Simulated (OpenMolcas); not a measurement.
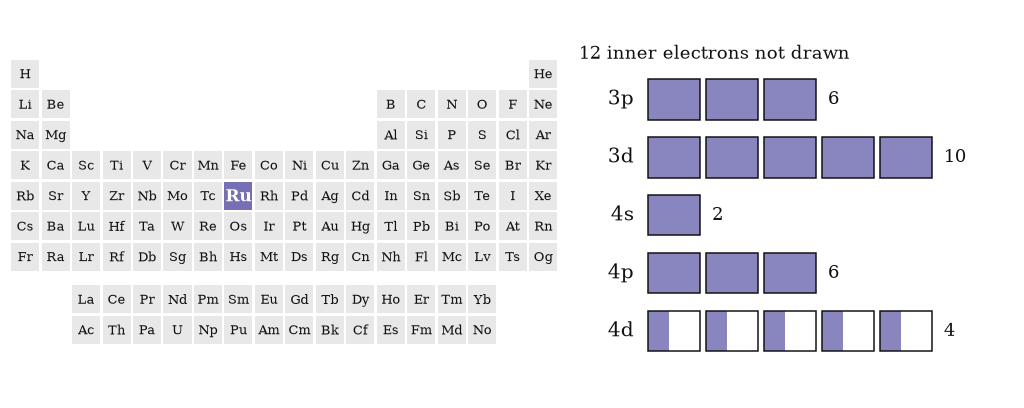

**Figure 1.** Left, the place of ruthenium in the periodic table; right, the outer shells of the leading configuration of the lowest level: a box for each of the 2l + 1 orbitals, shaded by the share of the shell that is filled, with the electron count at the right.

# Multiconfigurational calculation, with input and output: Ru⁴⁺ complex

- system: Ru⁴⁺ with 6 ligands (F; octahedron, 1.93 Å), neutralised by 6 outer point charges of +0.33 e, whose field is part of the energies.
- method: state-averaged SS-CASPT2, IPEA shift 0.25, imaginary shift 0.1 hartree, closed shells 4s 4p of the metal and the valence shells of the ligands correlated, active space 4 electrons in the shell 4d, basis ANO-RCC-VTZP on the metal and ANO-RCC-VDZP on the ligands, DKH2 scalar Hamiltonian, spin-orbit coupling by RASSI with atomic mean-field integrals (OpenMolcas)

### The input
```
&GATEWAY
Coord
7

Ru 0.0 0.0 0.0
F 1.930000 0.000000 0.000000
F 0.000000 1.930000 0.000000
F -1.930000 0.000000 0.000000
F 0.000000 -1.930000 0.000000
F 0.000000 0.000000 1.930000
F 0.000000 0.000000 -1.930000
Basis=Ru.ANO-RCC-VTZP,F.ANO-RCC-VDZP
Group=XYZ
NoMove
AngMom=0.0 0.0 0.0
AMFI
RICD
XField
3 Angstrom 0
5.130000 0.000000 0.000000 0.333333
0.000000 5.130000 0.000000 0.333333
0.000000 0.000000 5.130000 0.333333
&SEWARD
&RASSCF
FileOrb=start.orb
Symmetry=1
Spin=5
nActEl=4 0 0
Inactive=24 24
Ras2=5 0
CIRoot=5 5 1
SDav=5
CIMx=300
Iter=150 100
PrWF=0.3
OrbListing=Nothing
MaxOrb=0
LevShft=1.0
>>> COPY $Project.JobIph JOB001
&RASSCF
FileOrb=start.orb
Symmetry=1
Spin=3
nActEl=4 0 0
Inactive=24 24
Ras2=5 0
CIRoot=45 45 1
SDav=45
CIMx=300
Iter=150 100
PrWF=0.3
OrbListing=Nothing
MaxOrb=0
LevShft=1.0
>>> COPY $Project.JobIph JOB002
&RASSCF
FileOrb=start.orb
Symmetry=1
Spin=1
nActEl=4 0 0
Inactive=24 24
Ras2=5 0
CIRoot=50 50 1
SDav=50
CIMx=300
Iter=150 100
PrWF=0.3
OrbListing=Nothing
MaxOrb=0
LevShft=1.0
>>> COPY $Project.JobIph JOB003
&RASSI
NrOfJobIphs=3 5 45 50
1 2 3 4 5
1 2 3 4 5 6 7 8 9 10 11 12 13 14 15 16 17 18 19 20 21 22 23 24 25 26 27
28 29 30 31 32 33 34 35 36 37 38 39 40 41 42 43 44 45
1 2 3 4 5 6 7 8 9 10 11 12 13 14 15 16 17 18 19 20 21 22 23 24 25 26 27
28 29 30 31 32 33 34 35 36 37 38 39 40 41 42 43 44 45 46 47 48 49 50
IphNames
JOB001
JOB002
JOB003
EJob
SpinOrbit
DIPRint=1.0
SOCoupling=1000.0
Subsets=2
Property=9
'ANGMOM' 1 'ANGMOM' 2 'ANGMOM' 3 'MLTPL  1' 1 'MLTPL  1' 2 'MLTPL  1' 3
'AMFI' 1 'AMFI' 2 'AMFI' 3
SOProperty=3
'ANGMOM' 1 'ANGMOM' 2 'ANGMOM' 3
>>> COPY JOB001 $Project.JobIph
&CASPT2
Multistate=5 1 2 3 4 5
NoMult
Frozen=11 9
IPEA=0.25
Imaginary=0.1
MaxIter=60
WThr=0.0 0.3 0.05
PrWF=0.5
NoMix
>>> COPY JOB002 $Project.JobIph
&CASPT2
Multistate=45 1 2 3 4 5 6 7 8 9 10 11 12 13 14 15 16 17 18 19 20 21 22
23 24 25 26 27 28 29 30 31 32 33 34 35 36 37 38 39 40 41 42 43 44 45
NoMult
Frozen=11 9
IPEA=0.25
Imaginary=0.1
MaxIter=60
WThr=0.0 0.3 0.05
PrWF=0.5
NoMix
>>> COPY JOB003 $Project.JobIph
&CASPT2
Multistate=50 1 2 3 4 5 6 7 8 9 10 11 12 13 14 15 16 17 18 19 20 21 22
23 24 25 26 27 28 29 30 31 32 33 34 35 36 37 38 39 40 41 42 43 44 45 46
47 48 49 50
NoMult
Frozen=11 9
IPEA=0.25
Imaginary=0.1
MaxIter=60
WThr=0.0 0.3 0.05
PrWF=0.5
NoMix
```

The file start.orb holds starting orbitals from an earlier step. A driver script formed the levels outside the program, from RASSI's spin-orbit matrix and the CASPT2 energies (for multi-state variants, the effective Hamiltonian), averaged over the components of each term or state. The log and the time are those of the CASPT2 step.

Hardware: 1 thread of Arm Neoverse V2, 24 GiB of memory available, shared host.

Run as:
```bash
OMP_NUM_THREADS=1 MOLCAS_MEM=2457 MOLCAS_PROJECT=a pymolcas a.inp > a.log  # once for each step of the input, in one work folder
```

### The program's output (extracts)
```
--- CASPT2 ---
Orbital specifications:
      -----------------------

      Symmetry species                           1   2
                                                ag  au
      Frozen orbitals                           11   9
      Inactive orbitals                         13  15
      Active orbitals                            5   0
      Secondary orbitals                        49  50
      Deleted orbitals                           0   0
      Number of basis functions                 78  74
Type of calculation                        SS-CASPT2
      Fock operator                              state-specific
      IPEA shift                                 0.25
      Real shift                                 0.00
      Imaginary shift                            0.10
      The input orbitals will be transformed to quasi-canonical
Reference energy:       -5125.2282973157
      E2 (Non-variational):      -1.8138252167
      Shift correction:          -0.0014977462
      E2 (Variational):          -1.8153229629
      Total energy:           -5127.0436202786
      Residual norm:              0.0000002782
      Reference weight:           0.68973
      Contributions to the CASPT2 correlation energy
      Active & Virtual Only:         -0.0336781417
      One Inactive Excited:          -0.2651318538
      Two Inactive Excited:          -1.5150152212
Reference energy:       -5125.2282973157
      E2 (Non-variational):      -1.8137973721
      Shift correction:          -0.0014973247
      E2 (Variational):          -1.8152946969
      Total energy:           -5127.0435920125
      Residual norm:              0.0000002267
      Reference weight:           0.68974
      Contributions to the CASPT2 correlation energy
      Active & Virtual Only:         -0.0336780920
      One Inactive Excited:          -0.2650831495
      Two Inactive Excited:          -1.5150361306
::    CASPT2 Root  1     Total energy:  -5127.04362028
::    CASPT2 Root  2     Total energy:  -5127.04359201
::    CASPT2 Root  3     Total energy:  -5126.89772368
::    CASPT2 Root  4     Total energy:  -5126.89772368
::    CASPT2 Root  5     Total energy:  -5126.89734288
--- CASPT2 ---
Orbital specifications:
      -----------------------

      Symmetry species                           1   2
                                                ag  au
      Frozen orbitals                           11   9
      Inactive orbitals                         13  15
      Active orbitals                            5   0
      Secondary orbitals                        49  50
      Deleted orbitals                           0   0
      Number of basis functions                 78  74
Type of calculation                        SS-CASPT2
      Fock operator                              state-specific
      IPEA shift                                 0.25
      Real shift                                 0.00
      Imaginary shift                            0.10
      The input orbitals will be transformed to quasi-canonical
Reference energy:       -5125.2667871930
      E2 (Non-variational):      -1.8418623833
      Shift correction:          -0.0015107779
      E2 (Variational):          -1.8433731613
      Total energy:           -5127.1101603543
      Residual norm:              0.0000004498
      Reference weight:           0.68635
      Contributions to the CASPT2 correlation energy
      Active & Virtual Only:         -0.0408259812
      One Inactive Excited:          -0.2602243406
      Two Inactive Excited:          -1.5408120615
Reference energy:       -5125.2667871929
      E2 (Non-variational):      -1.8418229049
      Shift correction:          -0.0015105639
      E2 (Variational):          -1.8433334688
      Total energy:           -5127.1101206617
      Residual norm:              0.0000004498
      Reference weight:           0.68636
      Contributions to the CASPT2 correlation energy
      Active & Virtual Only:         -0.0408255084
      One Inactive Excited:          -0.2601854608
      Two Inactive Excited:          -1.5408119357
::    CASPT2 Root  1     Total energy:  -5127.11016035
::    CASPT2 Root  2     Total energy:  -5127.11012066
::    CASPT2 Root  3     Total energy:  -5127.11012631
::    CASPT2 Root  4     Total energy:  -5126.99594927
::    CASPT2 Root  5     Total energy:  -5126.99585364
::    CASPT2 Root  6     Total energy:  -5126.99037345
::    CASPT2 Root  7     Total energy:  -5126.99024077
::    CASPT2 Root  8     Total energy:  -5126.99043099
::    CASPT2 Root  9     Total energy:  -5126.98724912
::    CASPT2 Root 10     Total energy:  -5126.98718631
::    CASPT2 Root 11     Total energy:  -5126.98735152
::    CASPT2 Root 12     Total energy:  -5126.98368548
::    CASPT2 Root 13     Total energy:  -5126.97761436
::    CASPT2 Root 14     Total energy:  -5126.97397390
::    CASPT2 Root 15     Total energy:  -5126.97402437
::    CASPT2 Root 16     Total energy:  -5126.93309630
::    CASPT2 Root 17     Total energy:  -5126.93303307
::    CASPT2 Root 18     Total energy:  -5126.93314739
::    CASPT2 Root 19     Total energy:  -5126.93619402
::    CASPT2 Root 20     Total energy:  -5126.93605169
::    CASPT2 Root 21     Total energy:  -5126.93598050
::    CASPT2 Root 22     Total energy:  -5126.84873282
::    CASPT2 Root 23     Total energy:  -5126.84873787
::    CASPT2 Root 24     Total energy:  -5126.84878176
::    CASPT2 Root 25     Total energy:  -5126.84894402
::    CASPT2 Root 26     Total energy:  -5126.84889217
::    CASPT2 Root 27     Total energy:  -5126.84888616
::    CASPT2 Root 28     Total energy:  -5126.83767397
::    CASPT2 Root 29     Total energy:  -5126.83774187
::    CASPT2 Root 30     Total energy:  -5126.83625995
--- CASPT2 ---
Orbital specifications:
      -----------------------

      Symmetry species                           1   2
                                                ag  au
      Frozen orbitals                           11   9
      Inactive orbitals                         13  15
      Active orbitals                            5   0
      Secondary orbitals                        49  50
      Deleted orbitals                           0   0
      Number of basis functions                 78  74
Type of calculation                        SS-CASPT2
      Fock operator                              state-specific
      IPEA shift                                 0.25
      Real shift                                 0.00
      Imaginary shift                            0.10
      The input orbitals will be transformed to quasi-canonical
Reference energy:       -5125.2233532909
      E2 (Non-variational):      -1.8554677697
      Shift correction:          -0.0015383232
      E2 (Variational):          -1.8570060929
      Total energy:           -5127.0803593837
      Residual norm:              0.0000006010
      Reference weight:           0.68345
      Contributions to the CASPT2 correlation energy
      Active & Virtual Only:         -0.0428847804
      One Inactive Excited:          -0.2662388414
      Two Inactive Excited:          -1.5463441480
Reference energy:       -5125.2233532908
      E2 (Non-variational):      -1.8552613194
      Shift correction:          -0.0015351262
      E2 (Variational):          -1.8567964456
      Total energy:           -5127.0801497364
      Residual norm:              0.0000005843
      Reference weight:           0.68356
      Contributions to the CASPT2 correlation energy
      Active & Virtual Only:         -0.0428400366
      One Inactive Excited:          -0.2661362105
      Two Inactive Excited:          -1.5462850723
::    CASPT2 Root  1     Total energy:  -5127.08035938
::    CASPT2 Root  2     Total energy:  -5127.08014974
::    CASPT2 Root  3     Total energy:  -5127.08007524
::    CASPT2 Root  4     Total energy:  -5127.07743771
::    CASPT2 Root  5     Total energy:  -5127.07771832
::    CASPT2 Root  6     Total energy:  -5127.03944157
::    CASPT2 Root  7     Total energy:  -5126.96839562
::    CASPT2 Root  8     Total energy:  -5126.96846352
::    CASPT2 Root  9     Total energy:  -5126.96844518
::    CASPT2 Root 10     Total energy:  -5126.96869559
::    CASPT2 Root 11     Total energy:  -5126.95889502
::    CASPT2 Root 12     Total energy:  -5126.95889243
::    CASPT2 Root 13     Total energy:  -5126.96037036
::    CASPT2 Root 14     Total energy:  -5126.95604528
::    CASPT2 Root 15     Total energy:  -5126.95649972
::    CASPT2 Root 16     Total energy:  -5126.93046464
::    CASPT2 Root 17     Total energy:  -5126.91374721
::    CASPT2 Root 18     Total energy:  -5126.91403948
::    CASPT2 Root 19     Total energy:  -5126.91370312
::    CASPT2 Root 20     Total energy:  -5126.90383530
::    CASPT2 Root 21     Total energy:  -5126.90383861
::    CASPT2 Root 22     Total energy:  -5126.90380514
::    CASPT2 Root 23     Total energy:  -5126.83242620
::    CASPT2 Root 24     Total energy:  -5126.83246828
::    CASPT2 Root 25     Total energy:  -5126.83236551
::    CASPT2 Root 26     Total energy:  -5126.82599004
::    CASPT2 Root 27     Total energy:  -5126.82661050
::    CASPT2 Root 28     Total energy:  -5126.82684241
::    CASPT2 Root 29     Total energy:  -5126.80219778
::    CASPT2 Root 30     Total energy:  -5126.80199064
```

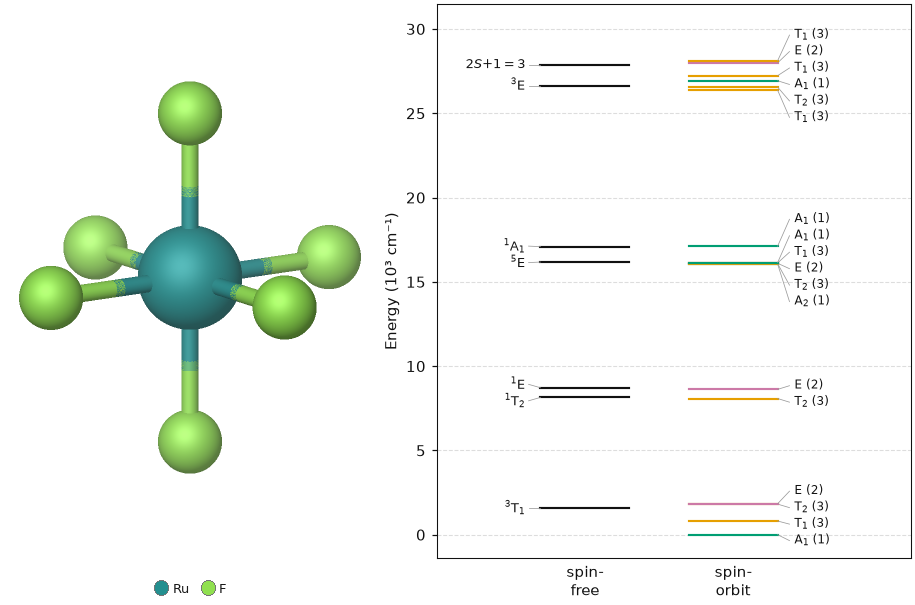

**Figure 2.** Ru⁴⁺ (4d⁴) with 6 ligands, F⁻, at 1.93 Å (arrangement: octahedron, Oh), neutralised by outer point charges of +0.33 e, and its levels. Labels give the representation in O, Td, D4 or D3 as the site allows (double group for half-integer spin) where it could be assigned and, in brackets, the degeneracy; spin-free states, where drawn, share the zero of the spin-orbit levels. The ground level is A₁, non-degenerate, 98 % from states of spin multiplicity 3. The next level lies at 812 cm⁻¹ (T₁). The lowest spin-free state is ³T₁; of the same spin there follows at 25,100 cm⁻¹ (³E) above it.

### Results in brief

```tsv
quantity	value
outcome	converged; degenerate states are split by up to 324 cm⁻¹
energy of the lowest spin-free term	−5127.11014 hartree
energy of the lowest spin-orbit level	−5127.11730 hartree
CASPT2 correlation energy	−1.8433 hartree
largest spread among components of a term	324.4 cm⁻¹
lowest reference weight	0.664
wall time	5.3 min
peak memory	0.4 GiB
```

### Notes

The components of ¹T1, which symmetry makes degenerate, are split by 324 cm⁻¹ in CASPT2, and those of 11 more by over 50 cm⁻¹. This is an artefact; the levels of such states rest on averages and are uncertain by about as much. Limits: small active space favours high spin, ground spin may be wrong; covalent bonds, ligand orbitals missing from the active space; distances are set from ionic radii, not optimised.
